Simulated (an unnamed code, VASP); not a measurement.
# Cross-check of AlN (AlN(110)) between VASP and the unnamed code

One calculation is typed for both programs; each brings its own data sets and cutoff. How far apart do they land? The structure shown is the end of the VASP relaxation below.

Program: the unnamed code. Level of theory: plane waves, with VASP 6.6.1 beside it; single point at PBEsol and band structure at PBEsol. Results are calculated unless marked as measured.

## (1) The starting structure

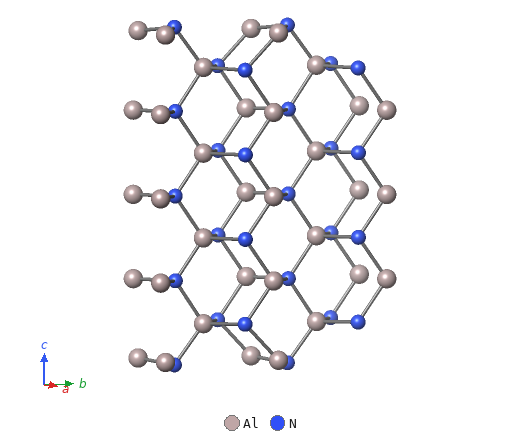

The cell as given, from the side, with the c axis up (aluminium light grey, nitrogen blue). 1×2×1 cells are drawn. Some periodic images of atoms are drawn too.

The cell holds 18 atoms: 9 Al and 9 N. Cell: a = 3.094 Å, b = 4.376 Å, c = 28.377 Å, α = 90.0°, β = 90.0°, γ = 90.0°. It derives from AlN. As first built, before any earlier steps moved the atoms: 9 layers, cut at this functional's lattice. Vacuum lies along c.

Coordinates:

```
Al N
1.0
     3.09435    0.00000    0.00000
     0.00000    4.37607    0.00000
     0.00000    0.00000   28.37739
Al N
9 9
Direct
  0.00000 0.03919 0.28840
  0.50000 0.49659 0.33435
  0.00000 0.99661 0.39106
  0.50000 0.49552 0.44523
  0.00000 0.99606 0.50000
  0.50000 0.49552 0.55477
  0.00000 0.99661 0.60894
  0.50000 0.49659 0.66565
  0.00000 0.03919 0.71160
  0.00000 0.74319 0.33577
  0.50000 0.23903 0.28174
  0.00000 0.74603 0.44536
  0.50000 0.24769 0.39050
  0.00000 0.74603 0.55464
  0.50000 0.24626 0.50000
  0.00000 0.74319 0.66423
  0.50000 0.24769 0.60950
  0.50000 0.23903 0.71826
```

## (2) VASP: relaxation, PBEsol

This run makes the geometry at which the two programs are then compared.

Lines of VASP's logs that name or quote its potential files are left out.

INCAR reads:

```
SYSTEM = AlN
PREC = Normal
ENCUT = 440
EDIFF = 1E-05
NELM = 120
ISMEAR = 0
SIGMA = 0.03
LREAL = Auto
ALGO = Fast
GGA = PS
NBANDS = 54
LORBIT = 11
LWAVE = .FALSE.
LCHARG = .FALSE.
KPAR = 4
IBRION = 2
NSW = 60
ISIF = 2
EDIFFG = -0.03
POTIM = 0.4
MAXMIX = 40
IDIPOL = 3
LDIPOL = .TRUE.
DIPOL = 0.5 0.5 0.5
```

POSCAR reads:

```
AlN
1.0
    3.0943471961      0.0000000000      0.0000000000
    0.0000000000      4.3760677714      0.0000000000
    0.0000000000      0.0000000000     28.3773887844
Al N
9 9
Direct
    0.0000000000      0.0000000000      0.2819145900
    0.5000000000      0.5000000000      0.3364359400
    0.0000000000      0.0000000000      0.3909573000
    0.5000000000      0.5000000000      0.4454786500
    0.0000000000      0.0000000000      0.5000000000
    0.5000000000      0.5000000000      0.5545213500
    0.0000000000      0.0000000000      0.6090427000
    0.5000000000      0.5000000000      0.6635640600
    0.0000000000      0.0000000000      0.7180854100
    0.0000000000      0.7500000000      0.3364359400
    0.5000000000      0.2500000000      0.2819145900
    0.0000000000      0.7500000000      0.4454786500
    0.5000000000      0.2500000000      0.3909573000
    0.0000000000      0.7500000000      0.5545213500
    0.5000000000      0.2500000000      0.5000000000
    0.0000000000      0.7500000000      0.6635640600
    0.5000000000      0.2500000000      0.6090427000
    0.5000000000      0.2500000000      0.7180854100
```

KPOINTS reads:

```
Automatic mesh
0
Gamma
8 6 1
0 0 0
```

PAW data sets: Al and N (PBE family, release 64).

Launch:

```console
mpirun -np 4 vasp_std
```

Numbers of over 12 decimals in the logs are rounded to 6 here.

The log of the run:

```text
[banner, memory and clock lines left out]
running    4 mpi-ranks, on    1 nodes
 distrk:  each k-point on    1 cores,    4 groups
 distr:  one band on    1 cores,    1 groups

 POSCAR found type information on POSCAR AlN
 POSCAR found :  2 types and      18 ions
|                                                                             |
|               ----> ADVICE to this user running VASP <----                  |
|                                                                             |
|     You enforced a specific xc type in the INCAR file but a different       |
|     [... a line on the potential file left out ...]
|     I HOPE YOU KNOW WHAT YOU ARE DOING!                                     |
|                                                                             |

 LDA part: xc-table for (Slater+PW92), standard interpolation
 POSCAR, INCAR and KPOINTS ok, starting setup
 FFT: planning ... GRIDC
 FFT: planning ... GRID_SOFT
 FFT: planning ... GRID
 WAVECAR not read
 entering main loop
       N       E                     dE             d eps       ncg     rms          rms(c)
DAV:   1     0.413004307190E+03    0.41300E+03   -0.27568E+04  2176   0.968E+02
DAV:   2    -0.888001730251E+02   -0.50180E+03   -0.47965E+03  2904   0.240E+02
DAV:   3    -0.156266380254E+03   -0.67466E+02   -0.66645E+02  2640   0.908E+01
DAV:   4    -0.158551730157E+03   -0.22853E+01   -0.22798E+01  2760   0.200E+01
DAV:   5    -0.158613224028E+03   -0.61494E-01   -0.61465E-01  2864   0.300E+00    0.253E+01
RMM:   6    -0.135975962330E+03    0.22637E+02   -0.69386E+01  2160   0.252E+01    0.894E+00
RMM:   7    -0.135820408933E+03    0.15555E+00   -0.76040E+00  2160   0.105E+01    0.628E+00
RMM:   8    -0.135475093518E+03    0.34532E+00   -0.10443E+00  2160   0.351E+00    0.116E+00
RMM:   9    -0.135465691068E+03    0.94025E-02   -0.28056E-01  2239   0.157E+00    0.627E-01
RMM:  10    -0.135467445537E+03   -0.17545E-02   -0.75093E-02  2203   0.858E-01    0.360E-01
RMM:  11    -0.135470343823E+03   -0.28983E-02   -0.18077E-02  2160   0.504E-01    0.131E-01
RMM:  12    -0.135469920615E+03    0.42321E-03   -0.69377E-03  2236   0.249E-01    0.819E-02
RMM:  13    -0.135471748447E+03   -0.18278E-02   -0.34181E-03  2254   0.159E-01    0.536E-02
RMM:  14    -0.135472235601E+03   -0.48715E-03   -0.12073E-03  2254   0.819E-02    0.351E-02
RMM:  15    -0.135473234368E+03   -0.99877E-03   -0.32294E-04  2033   0.537E-02    0.122E-02
RMM:  16    -0.135473494214E+03   -0.25985E-03   -0.22131E-04  1922   0.327E-02    0.105E-02
RMM:  17    -0.135473672955E+03   -0.17874E-03   -0.65572E-05  1722   0.189E-02    0.855E-03
RMM:  18    -0.135473756623E+03   -0.83667E-04   -0.41719E-05  1598   0.126E-02    0.368E-03
RMM:  19    -0.135473865402E+03   -0.10878E-03   -0.11993E-05  1511   0.770E-03    0.267E-03
RMM:  20    -0.135473919888E+03   -0.54485E-04   -0.45105E-06  1297   0.472E-03    0.139E-03
RMM:  21    -0.135473963592E+03   -0.43704E-04   -0.44967E-06  1112   0.414E-03    0.771E-04
RMM:  22    -0.135473972332E+03   -0.87403E-05   -0.10939E-06   860   0.279E-03
   1 F= -.13547397E+03 E0= -.13547397E+03  d E =-.135474E+03
[... from here on, the cycles between the ionic steps are left out ...]
   2 F= -.13619022E+03 E0= -.13619022E+03  d E =-.716245E+00
   8 F= -.13638960E+03 E0= -.13638960E+03  d E =-.527127E-02
   9 F= -.13638960E+03 E0= -.13638960E+03  d E =-.527705E-02
  10 F= -.13639214E+03 E0= -.13639214E+03  d E =-.254035E-02
  11 F= -.13639266E+03 E0= -.13639266E+03  d E =-.305934E-02
  12 F= -.13639430E+03 E0= -.13639430E+03  d E =-.164076E-02
  13 F= -.13639573E+03 E0= -.13639573E+03  d E =-.307088E-02
  14 F= -.13639582E+03 E0= -.13639582E+03  d E =-.315986E-02
  15 F= -.13639664E+03 E0= -.13639664E+03  d E =-.823151E-03
  16 F= -.13639664E+03 E0= -.13639664E+03  d E =-.821623E-03
  17 F= -.13639669E+03 E0= -.13639669E+03  d E =-.496219E-04
  18 F= -.13639679E+03 E0= -.13639679E+03  d E =-.148700E-03
  19 F= -.13639689E+03 E0= -.13639689E+03  d E =-.244999E-03
 curvature:  -0.19 expect dE=-0.292E-04 dE for cont linesearch -0.410E-08
 trial: gam= 0.26772 g(F)=  0.155E-03 g(S)=  0.000E+00 ort = 0.456E-05 (trialstep = 0.119E+01)
 search vector abs. value=  0.226E-03
 bond charge predicted
       N       E                     dE             d eps       ncg     rms          rms(c)
DAV:   1    -0.136396985301E+03   -0.10577E-03   -0.15918E-02  2444   0.539E-01    0.281E-02
RMM:   2    -0.136396996147E+03   -0.10847E-04   -0.26414E-04  2160   0.654E-02    0.306E-02
RMM:   3    -0.136396989551E+03    0.65967E-05   -0.60025E-05  2064   0.293E-02
  20 F= -.13639699E+03 E0= -.13639699E+03  d E =-.102042E-03
 trial-energy change:   -0.000102  1 .order   -0.000103   -0.000185   -0.000021
 step:   1.3409(harm=  1.3409)  dis= 0.00202  next Energy=  -136.396992 (dE=-0.105E-03)
 reached required accuracy - stopping structural energy minimisation
```

From OUTCAR (step 2):

```text
ion  position               nearest neighbor table
   1  0.000  0.000  0.282-  10 1.89  11 1.89  11 1.89   2 3.09   2 3.09   2 3.09   2 3.09   3 3.09

  LATTYP: Found a simple orthorhombic cell.
 ALAT       =     3.0943471961
 B/A-ratio  =     1.4142135624
 C/A-ratio  =     9.1707190519

 Subroutine GETGRP returns: Found  4 space group operations
 (whereof  4 operations were pure point group operations)

The static configuration has the point symmetry C_2v.

 Found     20 irreducible k-points:

   k-points           NKPTS =     20   k-points in BZ     NKDIM =     20   number of bands    NBANDS=     54

   dimension x,y,z NGX =    16 NGY =   24 NGZ =  150
   dimension x,y,z NGXF=    32 NGYF=   48 NGZF=  300

   ENCUT  =  440.0 eV  32.34 Ry    5.69 a.u.   5.29  7.48 48.54*2*pi/ulx,y,z

   NELECT =      72.0000    total number of electrons

 k-points in reciprocal lattice and weights: Automatic mesh
   0.00000000  0.00000000  0.00000000       0.021
   0.12500000  0.00000000  0.00000000       0.042
   0.25000000  0.00000000  0.00000000       0.042
   0.37500000  0.00000000  0.00000000       0.042
   0.50000000  0.00000000  0.00000000       0.021
   0.00000000  0.16666667  0.00000000       0.042
   0.12500000  0.16666667  0.00000000       0.083
   0.25000000  0.16666667  0.00000000       0.083
   0.37500000  0.16666667  0.00000000       0.083
[...]
0.37500000  0.50000000  0.00000000       0.042
   0.50000000  0.50000000  0.00000000       0.021

 dipolmoment           0.000000      0.000000      0.000000 electrons x Angstroem

 average (electrostatic) potential at core
       1 -77.8061       2 -77.4526       3 -77.6278       4 -77.5426       5 -77.5709
       6 -77.5426       7 -77.6278       8 -77.4526       9 -77.8061      10 -66.3569
      11 -65.6897      12 -66.2450      13 -66.1743      14 -66.2450      15 -66.2225
      16 -66.3569      17 -66.1743      18 -65.6897

 E-fermi :   0.3903

 k-point     1 :       0.0000    0.0000    0.0000
  band No.  band energies     occupation
    ...
     32      -0.4449      2.00000
     33      -0.3459      2.00000
     34      -0.3166      2.00000
     35      -0.1232      2.00000
     36      -0.0837      2.00000
     37       2.9204      0.00000
     38       3.1305      0.00000
     39       3.2078      0.00000
     40       3.9912      0.00000
     41       4.6170      0.00000
    ...

 k-point     2 :       0.1250    0.0000    0.0000
  band No.  band energies     occupation
    ...
     32      -0.8247      2.00000
     33      -0.6739      2.00000
     34      -0.6304      2.00000
     35      -0.1283      2.00000
     36      -0.0679      2.00000
     37       3.3382      0.00000
     38       3.4479      0.00000
     39       3.8252      0.00000
     40       4.5104      0.00000
     41       4.9998      0.00000
    ...

 k-point     3 :       0.2500    0.0000    0.0000
  band No.  band energies     occupation
    ...
     32      -1.1935      2.00000
     33      -1.0586      2.00000
     34      -0.7508      2.00000
     35      -0.1046      2.00000
     36      -0.0304      2.00000
     37       3.9458      0.00000
     38       3.9840      0.00000
     39       4.7472      0.00000
     40       4.8063      0.00000
     41       5.0476      0.00000
    ...

  Total        1.9079678     -1.5805590     -2.1194005      0.0000000      0.0000000      0.0000000
  in kB        7.9552919     -6.5901575     -8.8368625      0.0000000      0.0000000      0.0000000
  external PRESSURE =      -2.4905760 kB  Pullay stress =       0.0000000 kB

  energy-cutoff  :      440.00
  volume of cell :      384.26
      direct lattice vectors                 reciprocal lattice vectors
     3.094347196  0.000000000  0.000000000     0.323169941  0.000000000  0.000000000
     0.000000000  4.376067771  0.000000000     0.000000000  0.228515657  0.000000000
     0.000000000  0.000000000 28.377388784     0.000000000  0.000000000  0.035239324

 POSITION                                       TOTAL-FORCE (eV/Angst)
 -----------------------------------------------------------------------------------
      0.00000      0.17149      8.18414        -0.000000     -0.008591      0.013770
      1.54717      2.17313      9.48789        -0.000000     -0.000669      0.005389
      0.00000      4.36122     11.09732        -0.000000      0.006811      0.002375
      1.54717      2.16843     12.63447        -0.000000      0.003810     -0.009230
      0.00000      4.35883     14.18869        -0.000000      0.004325     -0.000000
      1.54717      2.16843     15.74291        -0.000000      0.003810      0.009230
      3.09435      4.36122     17.28007         0.000000      0.006811     -0.002375
      1.54717      2.17313     18.88950        -0.000000     -0.000669     -0.005389
      0.00000      0.17149     20.19325        -0.000000     -0.008591     -0.013770
      0.00000      3.25225      9.52826        -0.000000     -0.000297     -0.000283
      1.54717      1.04599      7.99491        -0.000000      0.003426     -0.001076
      0.00000      3.26467     12.63812        -0.000000     -0.006092      0.003666
      1.54717      1.08389     11.08126        -0.000000     -0.004181      0.006211
      0.00000      3.26467     15.73927        -0.000000     -0.006092     -0.003666
      1.54717      1.07764     14.18869        -0.000000      0.007239     -0.000000
      0.00000      3.25225     18.84913        -0.000000     -0.000297      0.000283
      1.54717      1.08389     17.29613        -0.000000     -0.004181     -0.006211
      1.54717      1.04599     20.38248        -0.000000      0.003426      0.001076
 -----------------------------------------------------------------------------------
    total drift:                               -0.000000      0.023477     -0.000022

  FREE ENERGIE OF THE ION-ELECTRON SYSTEM (eV)
  ---------------------------------------------------
  free  energy   TOTEN  =      -136.3969895506 eV

  energy  without entropy=     -136.3969895506  energy(sigma->0) =     -136.39698955

 reached required accuracy - stopping structural energy minimisation

 vacuum level on the upper side and lower side of the slab         5.898         5.898

 total charge
# of ion       s       p       d       tot
------------------------------------------
    1        0.404   0.444   0.000   0.848
    2        0.368   0.445   0.000   0.814
    3        0.369   0.442   0.000   0.810
    4        0.370   0.444   0.000   0.814
    5        0.370   0.444   0.000   0.814
    6        0.370   0.444   0.000   0.814
    7        0.369   0.442   0.000   0.810
    8        0.368   0.445   0.000   0.814
    9        0.404   0.444   0.000   0.848
   10        1.229   2.598   0.000   3.826
   11        1.240   2.546   0.000   3.786
   12        1.224   2.600   0.000   3.825
   13        1.225   2.589   0.000   3.814
   14        1.224   2.600   0.000   3.825
   15        1.224   2.598   0.000   3.823
   16        1.229   2.598   0.000   3.826
   17        1.225   2.589   0.000   3.814
   18        1.240   2.546   0.000   3.786
--------------------------------------------------
tot         14.450  27.260   0.000  41.710

[... 3 further parts left out ...]
```

CONTCAR:

```
AlN
   1.00000000000000
     3.0943471961000002    0.0000000000000000    0.0000000000000000
     0.0000000000000000    4.3760677713999998    0.0000000000000000
     0.0000000000000000    0.0000000000000000   28.3773887844000008
  Al              N
     9     9
Direct
     0.0000000000000000    0.0391891940121101    0.2884033964160466
     0.5000000000000000    0.4965945962839239    0.3343466764458248
     0.0000000000000000    0.9966060757863499    0.3910619296980103
     0.5000000000000000    0.4955205233121991    0.4452303197796628
     0.0000000000000000    0.9960618297115049    0.5000000000000000
     0.5000000000000000    0.4955205233121991    0.5547696802203370
     1.0000000000000000    0.9966060757863499    0.6089380703019895
     0.5000000000000000    0.4965945962839239    0.6656533235541749
     0.0000000000000000    0.0391891940121101    0.7115966035839534
     0.0000000000000000    0.7431901997905235    0.3357692927939188
     0.5000000000000000    0.2390256359310624    0.2817350930097056
     0.0000000000000000    0.7460288943370942    0.4453588896429821
     0.5000000000000000    0.2476856722851527    0.3904959478285157
     0.0000000000000000    0.7460288943370942    0.5546411103570179
     0.5000000000000000    0.2462565868116639    0.5000000000000000
     0.0000000000000000    0.7431901997905235    0.6642307072060811
     0.5000000000000000    0.2476856722851527    0.6095040521714844
     0.5000000000000000    0.2390256359310624    0.7182649069902942
```

The gap is read on the k-mesh alone, so it is an upper bound where the band edges lie off the mesh. The run keeps the 4 symmetry operations of its start, so it cannot find a distortion of lower symmetry.

(Continued in part 2 of 3.)

[Lines on the potential files, build, host, timing and source positions are cut from VASP's logs without a mark.]

[Logs are printed without paths, hosts, clocks, repeated set-up lines and the standing remarks that a program may print on its own settings, such as how far it seeks lower states.]

[Hosts, paths, dates, database ids (printed as entryN), source tags and the programs' standing remarks are cut or masked in the printed files.]
